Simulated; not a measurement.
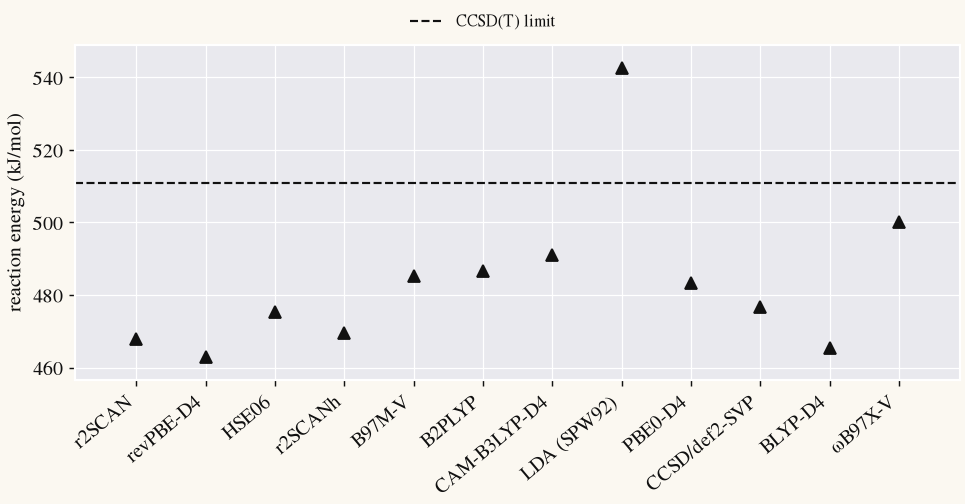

Electronic reaction energy of Si₂NH₇O (O[SiH2]N[SiH3]) → SiNH₄ ([NH][SiH3]) [doublet] + SiH₃O (O[SiH2]) [doublet] (SMILES in brackets) at several levels (functionals in def2-TZVPP unless a basis is named), isolated molecules at PBE0-D4 triple-zeta geometries, minima by their frequencies, no zero-point or thermal terms. The line is frozen-core CCSD(T) at the basis limit (MP2 extrapolated from triple and quadruple zeta, plus CCSD(T) less MP2 in a smaller set). B2PLYP holds a correlation term that converges slowly with the basis, so part of the distance to the limit is basis error. No dispersion term is added to r2SCAN, HSE06, r2SCANh and B2PLYP. The distance of CCSD/def2-SVP to the limit includes basis error. The limit lies 13.9 kJ/mol from CCSD(T)/def2-TZVPP, so the line itself is uncertain by a part of that.

Question: What range do the values span, the line included?

Answer: From 462.9 kJ/mol (revPBE-D4) to 542.5 kJ/mol (LDA (SPW92)).

Question: What do zero-point energy and temperature add?

Answer: Zero-point change −21.9 kJ/mol; at 298.15 K and 1 bar the CCSD(T) limit plus thermal terms gives an enthalpy of reaction of 493.3 and a free energy of 438.9 kJ/mol (harmonic PBE0-D4 modes, ideal gas).

Caveats: one conformer of each flexible molecule.
